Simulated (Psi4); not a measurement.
Single-point calculation of CH$_{6}$F$_{2}$Si$_{2}$

The run: single-point calculation of CH$_{6}$F$_{2}$Si$_{2}$. Method and program: PBE0/cc-pVDZ, RKS (Psi4 1.11).

The geometry comes from this level: PBE0-D4/def2-TZVP.

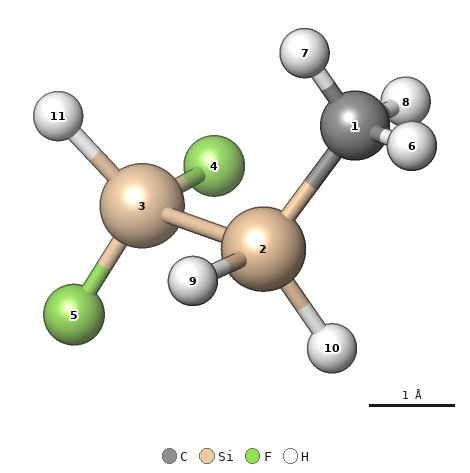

**Figure 1.** The structure as given in the input (ball-and-stick view, seen at a tilt; atoms are numbered from 1 in the order of the input). Bond lengths as drawn: C–H 1.09 Å, C–Si 1.87 Å, F–Si 1.59 to 1.60 Å, H–Si 1.48 to 1.49 Å and Si–Si 2.34 Å.

Results in brief:

| quantity | value |
| --- | --- |
| outcome | converged |
| total energy | −820.015218 hartree |
| basis functions | 108 |
| HOMO | −8.15 eV |
| LUMO | −0.10 eV |
| dipole moment | 2.46 D |
| hardware | 1 thread of Intel Xeon (Sapphire Rapids), 64 GiB of memory available, shared host |
| wall time | 10 s |
| peak memory | 0.86 GiB |

Input file (calc.py):
```python
import psi4

psi4.set_memory('1600 MB')
psi4.set_num_threads(1)
psi4.core.set_output_file('ch6f2si2.out', False)

geom = psi4.geometry("""
C     -1.201900     0.555800     1.159700
Si    -0.084000     0.821700    -0.321600
Si     1.152100    -1.117600    -0.774200
F      0.151700    -2.342900    -0.993500
F      1.979700    -0.947500    -2.126700
H     -1.781500     1.457600     1.368100
H     -0.619700     0.313200     2.051300
H     -1.899500    -0.263600     0.974200
H      0.884600     1.924000    -0.066100
H     -0.873200     1.165400    -1.535900
H      2.116800    -1.539000     0.272600
symmetry c1
""")

psi4.set_options(dict(basis='cc-pVDZ', scf_type='df', scf_initial_accelerator='none'))

result = psi4.energy('PBE0')
print('E =', round(result, 9))
for k, v in sorted(psi4.core.scalar_variables().items()):
    print(f'{k:45s} {v:18.10f}')
```

Run as:
```bash
python calc.py
```

Output:
```
=> Loading Basis Set <=

    Name: CC-PVDZ
    Role: ORBITAL
    Keyword: BASIS

         ---------------------------------------------------------
                                   SCF
                              RKS Reference
                        1 Threads,   1525 MiB Core
         ---------------------------------------------------------

  ==> Geometry <==

    Molecular point group: c1
    Full point group: C1

    Geometry (in Angstrom), charge = 0, multiplicity = 1:

       Center              X                  Y                   Z               Mass
    ------------   -----------------  -----------------  -----------------  -----------------
         C           -1.681937494085     1.100807993779     1.810886721301    12.000000000000
         SI          -0.564037494085     1.366707993779     0.329586721301    27.976926534650
         SI           0.672062505915    -0.572592006221    -0.123013278699    27.976926534650
         F           -0.328337494085    -1.797892006221    -0.342313278699    18.998403162730
         F            1.499662505915    -0.402492006221    -1.475513278699    18.998403162730
         H           -2.261537494085     2.002607993779     2.019286721301     1.007825032230
         H           -1.099737494085     0.858207993779     2.702486721301     1.007825032230
         H           -2.379537494085     0.281407993779     1.625386721301     1.007825032230
         H            0.404562505915     2.469007993779     0.585086721301     1.007825032230
         H           -1.353237494085     1.710407993779    -0.884713278699     1.007825032230
         H            1.636762505915    -0.993992006221     0.923786721301     1.007825032230

  Running in c1 symmetry.

  Rotational constants: A =      0.16805  B =      0.05787  C =      0.04704 [cm^-1]
  Rotational constants: A =   5038.07197  B =   1734.92891  C =   1410.20650 [MHz]
  Nuclear repulsion =  301.557082841753527

  Charge       = 0
  Multiplicity = 1
  Electrons    = 58
  Nalpha       = 29
  Nbeta        = 29

  ==> Algorithm <==

  SCF Algorithm Type is DF.
  DIIS enabled.
  MOM disabled.
  Fractional occupation disabled.
  Guess Type is SAD.
  Energy threshold   = 1.00e-06
  Density threshold  = 1.00e-06
  Integral threshold = 1.00e-12

  ==> Primary Basis <==

  Basis Set: CC-PVDZ
    Blend: CC-PVDZ
    Number of shells: 52
    Number of basis functions: 108
    Number of Cartesian functions: 113
    Spherical Harmonics?: true
    Max angular momentum: 2

  ==> DFT Potential <==

   => LibXC <=

    Version 7.1.2

   => Composite Functional: PBE0 <=

    PBE0 Hyb-GGA Exchange-Correlation Functional

    Deriv               =              1
    GGA                 =           TRUE
    Meta                =          FALSE

    Exchange Hybrid     =           TRUE
    MP2 Hybrid          =          FALSE

   => Exchange Functionals <=

    0.7500   Perdew, Burke & Ernzerhof

   => Exact (HF) Exchange <=

    0.2500               HF

   => Correlation Functionals <=

    1.0000   Perdew, Burke & Ernzerhof

   => LibXC Density Thresholds  <==

    XC_HYB_GGA_XC_PBEH:  1.00E-15

   => Molecular Quadrature <=

    Radial Scheme          =       TREUTLER
    Pruning Scheme         =           NONE
    Nuclear Scheme         =       TREUTLER

    Blocking Scheme        =         OCTREE
    BS radius alpha        =              1
    Pruning alpha          =              1
    Radial Points          =             75
    Spherical Points       =            302
    Total Points           =         236508
    Total Blocks           =           1826
    Max Points             =            256
    Max Functions          =            108
    Weights Tolerance      =       1.00E-15

   => Loading Basis Set <=

    Name: (CC-PVDZ AUX)
    Role: JKFIT
    Keyword: DF_BASIS_SCF

  ==> Integral Setup <==

  DFHelper Memory: AOs need 0.052 GiB; user supplied 0.565 GiB.
  SCF_SUBTYPE=INCORE selected. In-core MEM_DF algorithm will be used.
  Using in-core AOs.

  ==> MemDFJK: Density-Fitted J/K Matrices <==

    J tasked:                   Yes
    K tasked:                   Yes
    wK tasked:                   No
    Memory [MiB]:               578
    Algorithm:                 Core
    Schwarz Cutoff:           1E-12
    Mask sparsity (%):       4.7840
    Fitting Condition:        1E-10

   => Auxiliary Basis Set <=

  Basis Set: (CC-PVDZ AUX)
    Blend: CC-PVDZ-JKFIT
    Number of shells: 198
    Number of basis functions: 572
    Number of Cartesian functions: 653
    Spherical Harmonics?: true
    Max angular momentum: 3

  Cached 100.0% of DFT collocation blocks in 0.553 [GiB].

  Minimum eigenvalue in the overlap matrix is 6.2830328622E-03.
  Reciprocal condition number of the overlap matrix is 1.2235326054E-03.
    Using symmetric orthogonalization.

  ==> Pre-Iterations <==

  SCF Guess: Superposition of Atomic Densities via on-the-fly atomic UHF (no occupation information).

   -------------------------
    Irrep   Nso     Nmo
   -------------------------
     A        108     108
   -------------------------
    Total     108     108
   -------------------------

  ==> Iterations <==

                           Total Energy        Delta E     RMS |[F,P]|

   @DF-RKS iter SAD:  -819.32294134398012   -8.19323e+02   0.00000e+00
   @DF-RKS iter   1:  -819.78258180624687   -4.59640e-01   6.62771e-03 DIIS
   @DF-RKS iter   2:  -819.67419767623528    1.08384e-01   7.93592e-03 DIIS
   @DF-RKS iter   3:  -820.01248129652492   -3.38284e-01   7.24119e-04 DIIS
   @DF-RKS iter   4:  -820.01472171488388   -2.24042e-03   3.11906e-04 DIIS
   @DF-RKS iter   5:  -820.01519319464717   -4.71480e-04   5.85312e-05 DIIS
   @DF-RKS iter   6:  -820.01521749155950   -2.42969e-05   9.88298e-06 DIIS
   @DF-RKS iter   7:  -820.01521810596773   -6.14408e-07   3.90016e-06 DIIS
   @DF-RKS iter   8:  -820.01521817085847   -6.48907e-08   1.47123e-06 DIIS
   @DF-RKS iter   9:  -820.01521817980108   -8.94261e-09   2.04010e-07 DIIS
  Energy and wave function converged.

  ==> Post-Iterations <==

   Electrons on quadrature grid:
      Ntotal   =   57.9999725404 ; deviation = -2.746e-05

    Orbital Energies [Eh]
    ---------------------

    Doubly Occupied:

       1A    -66.340972     2A    -66.264992     3A    -24.777070
       4A    -24.776879     5A    -10.237061     6A     -5.405317
       7A     -5.338500     8A     -3.742073     9A     -3.739483
      10A     -3.736185    11A     -3.672126    12A     -3.671958
      13A     -3.671585    14A     -1.233947    15A     -1.215007
      16A     -0.736966    17A     -0.594976    18A     -0.537742
      19A     -0.502669    20A     -0.485613    21A     -0.470866
      22A     -0.442003    23A     -0.436911    24A     -0.434192
      25A     -0.427380    26A     -0.398657    27A     -0.356688
      28A     -0.352201    29A     -0.299658

    Virtual:

      30A     -0.003592    31A      0.008916    32A      0.054627
      33A      0.080707    34A      0.087485    35A      0.103752
      36A      0.111846    37A      0.126374    38A      0.132551
      39A      0.152048    40A      0.250760    41A      0.277014
      42A      0.285539    43A      0.297425    44A      0.336170
      45A      0.348240    46A      0.362391    47A      0.374313
      48A      0.387376    49A      0.458211    50A      0.473109
      51A      0.477503    52A      0.500876    53A      0.508396
      54A      0.521158    55A      0.548084    56A      0.556884
      57A      0.608863    58A      0.646011    59A      0.652220
      60A      0.672681    61A      0.708856    62A      0.753868
      63A      0.827233    64A      0.875876    65A      0.880258
      66A      0.904719    67A      1.046301    68A      1.082017
      69A      1.146992    70A      1.222423    71A      1.246903
      72A      1.259104    73A      1.330437    74A      1.337868
      75A      1.363221    76A      1.386412    77A      1.415753
      78A      1.476913    79A      1.483073    80A      1.506185
      81A      1.528393    82A      1.570740    83A      1.626772
      84A      1.650786    85A      1.662786    86A      1.756132
      87A      1.776130    88A      1.903472    89A      1.938885
      90A      1.970358    91A      2.015321    92A      2.134255
      93A      2.153060    94A      2.235475    95A      2.331411
      96A      2.437619    97A      2.473104    98A      2.478769
      99A      3.547676   100A      3.563610   101A      3.572118
     102A      3.573331   103A      3.586808   104A      3.645469
     105A      3.668656   106A      3.734487   107A      3.867141
     108A      3.880902

    Final Occupation by Irrep:
              A
    DOCC [    29 ]
    NA   [    29 ]
    NB   [    29 ]

  @DF-RKS Final Energy:  -820.01521817980108

   => Energetics <=

    Nuclear Repulsion Energy =            301.5570828417535267
    One-Electron Energy =               -1736.9018031351677109
    Two-Electron Energy =                 668.3505476081138568
    DFT Exchange-Correlation Energy =     -53.0210454945007044
    Empirical Dispersion Energy =           0.0000000000000000
    VV10 Nonlocal Energy =                  0.0000000000000000
    Total Energy =                       -820.0152181798010815

Computation Completed

Properties will be evaluated at   0.000000,   0.000000,   0.000000 [a0]

Properties computed using the SCF density matrix

 Multipole Moments:

 ------------------------------------------------------------------------------------
     Multipole            Electronic (a.u.)      Nuclear  (a.u.)        Total (a.u.)
 ------------------------------------------------------------------------------------

 L = 1.  Multiply by 2.5417464519 to convert [e a0] to [Debye]
 Dipole X            :          5.5295967           -5.8393948           -0.3097981
 Dipole Y            :         -7.5394132            8.0250312            0.4856181
 Dipole Z            :         -7.4759947            8.2547580            0.7787634
 Magnitude           :                                                    0.9686445

 ------------------------------------------------------------------------------------

	total time  =          8 seconds =       0.13 minutes
```

Standard output:
```
E = -820.01521818
CURRENT ENERGY                                   -820.0152181798
CURRENT REFERENCE ENERGY                         -820.0152181798
DD SOLVATION ENERGY                                 0.0000000000
DFT FUNCTIONAL TOTAL ENERGY                      -820.0152181798
DFT TOTAL ENERGY                                 -820.0152181798
DFT VV10 ENERGY                                     0.0000000000
DFT XC ENERGY                                     -53.0210454945
GRID ELECTRONS ALPHA                               28.9999862702
GRID ELECTRONS BETA                                28.9999862702
GRID ELECTRONS TOTAL                               57.9999725404
NUCLEAR REPULSION ENERGY                          301.5570828418
ONE-ELECTRON ENERGY                             -1736.9018031352
PCM POLARIZATION ENERGY                             0.0000000000
PE ENERGY                                           0.0000000000
SCF ITERATION ENERGY                             -820.0152181798
SCF ITERATIONS                                      9.0000000000
SCF TOTAL ENERGY                                 -820.0152181798
TWO-ELECTRON ENERGY                               668.3505476081
XC GRID RADIAL POINTS                              75.0000000000
XC GRID SPHERICAL POINTS                          302.0000000000
XC GRID TOTAL POINTS                           236508.0000000000
```

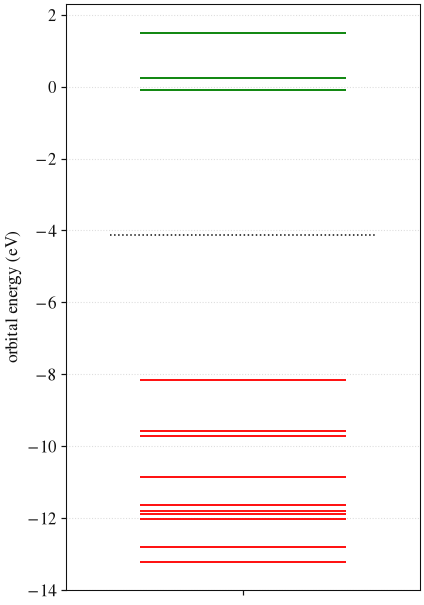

**Figure 2.** Orbital energies near the frontier; the dotted line parts filled from empty levels, and levels within 0.02 eV of each other stand side by side. Highest filled −8.15 eV, lowest empty −0.10 eV, 8.05 eV apart.
